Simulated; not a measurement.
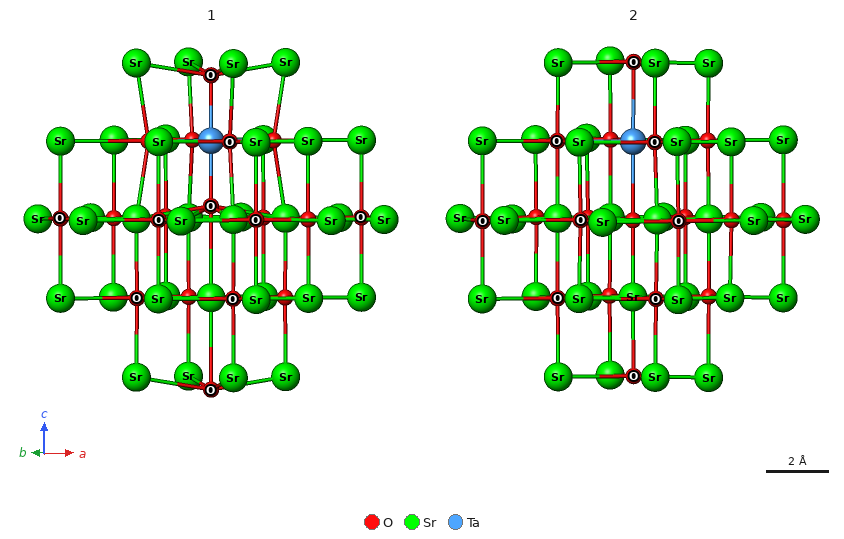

Two geometries of a defect cell of composition O₃₂Sr₃₁Ta, drawn at one scale. One is the start of a relaxation, the other its converged end. A ball-and-stick model of the atoms within 5.8 Å of the atom that moves most (axes of the cell of the calculation (origin shifted)), seen from a free direction.

These are results of DFT, PBEsol, PAW, plane waves, not measurements. Set-up: plane-wave cutoff 420 eV; k-point mesh 1 × 1 × 1; mesh shifted by (0.25, 0.25, 0.25); collinear spin; atoms relaxed in a fixed cell; force threshold 0.03 eV/Å; at most 80 steps.

Which one is relaxed?

Answer. Structure 1 is the relaxed one. The atoms of the start lie slightly off their symmetric places, so part of the fall in energy undoes that. Over 5 geometry steps the energy falls by 1.709 eV per cell of the calculation. Largest force component: 1.3 eV/Å at the start, 0.017 eV/Å at the end. An O atom moves most: 0.47 Å along +c. By element the largest moves are O 0.47 Å, Sr 0.07 Å, Ta 0.03 Å. The lattice vectors keep their values. Among the contacts that change: O–Sr 2.500 → 2.989 Å, O–Ta 2.602 → 2.131 Å, O–Ta 2.572 → 2.129 Å, O–Sr 2.550 → 2.991 Å. Among the angles between lasting bonds that change: O–Sr–O 91.7° → 71.6°, O–Sr–O 90.2° → 71.7°, Sr–O–Sr 179.8° → 161.9°. The run took 10 s on 1 × NVIDIA GB200 with 8 threads of Arm Neoverse-V2, peak memory 2.1 GiB.
